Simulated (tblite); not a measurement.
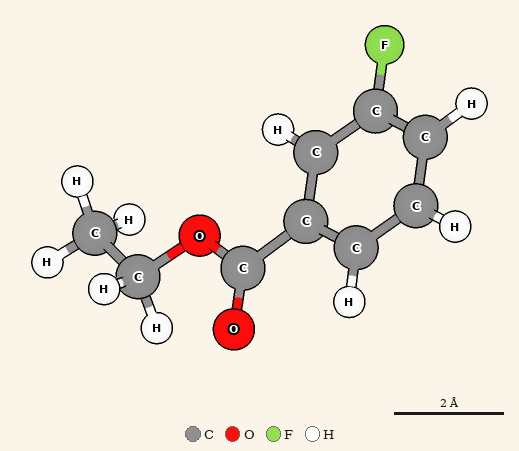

Starting structure of C9H9FO2. Style: ball-and-stick. Shown at a tilt.

Level of theory: tblite 0.8.0, GFN2-xTB geometry optimisation, gas phase.

```xyz
21

C     3.6387    0.8384   -0.4675
C     2.7385   -0.3838   -0.4488
O     1.4050    0.0348   -0.2011
C     0.4923   -0.9645   -0.1646
O     0.7392   -2.1613   -0.2848
C    -0.8795   -0.4419    0.0875
C    -1.9357   -1.3536    0.1662
C    -3.2345   -0.9061    0.4040
C    -3.4839    0.4485    0.5518
C    -2.4381    1.3536    0.4753
F    -2.6809    2.6618    0.6151
C    -1.1346    0.9227    0.2444
H     3.5585    1.3871    0.4911
H     3.3119    1.5305   -1.2561
H     4.6703    0.5747   -0.6416
H     3.0619   -1.0573    0.3785
H     2.8051   -0.9069   -1.3974
H    -1.7508   -2.4289    0.0528
H    -4.0586   -1.6223    0.4662
H    -4.4906    0.8182    0.7360
H    -0.3430    1.6733    0.1926
```

**What does the optimiser find from here?**

The energy falls by 0.101 eV in 19 geometry steps. The atom that moves furthest after the best rigid fit is H18 (0.047 Å). By element the largest moves are H 0.047 Å, O 0.042 Å, C 0.024 Å, F 0.007 Å. Some distances before and after: C1–H13 1.107 → 1.087 Å, C4–O5 1.228 → 1.207 Å, C2–H16 1.115 → 1.096 Å, O3–C4 1.354 → 1.335 Å. Bond angles that change, for instance: C1–C2–H16 108.9° → 111.5°, C10–C12–H21 118.3° → 120.6°, C2–C1–H15 111.9° → 109.6°.

The structure at the end:

```xyz
21

C     3.6208    0.8542   -0.4620
C     2.7450   -0.3837   -0.4373
O     1.3953    0.0233   -0.2070
C     0.4846   -0.9517   -0.1532
O     0.7513   -2.1211   -0.2883
C    -0.8877   -0.4348    0.0926
C    -1.9368   -1.3472    0.1713
C    -3.2273   -0.9066    0.4008
C    -3.4857    0.4455    0.5533
C    -2.4306    1.3384    0.4709
F    -2.6802    2.6552    0.6181
C    -1.1325    0.9263    0.2433
H     3.5537    1.3801    0.4864
H     3.3005    1.5244   -1.2550
H     4.6533    0.5665   -0.6361
H     3.0460   -1.0719    0.3605
H     2.7919   -0.9264   -1.3879
H    -1.7168   -2.3966    0.0497
H    -4.0391   -1.6149    0.4622
H    -4.4836    0.8138    0.7327
H    -0.3311    1.6442    0.1845
```

Timing: the GFN2-xTB geometry optimisation behind this (21 atoms in its input) took 0.53 s of wall time on 2 threads of AMD EPYC, with a peak memory of 0.18 GiB. The host was shared, so the time is rough.
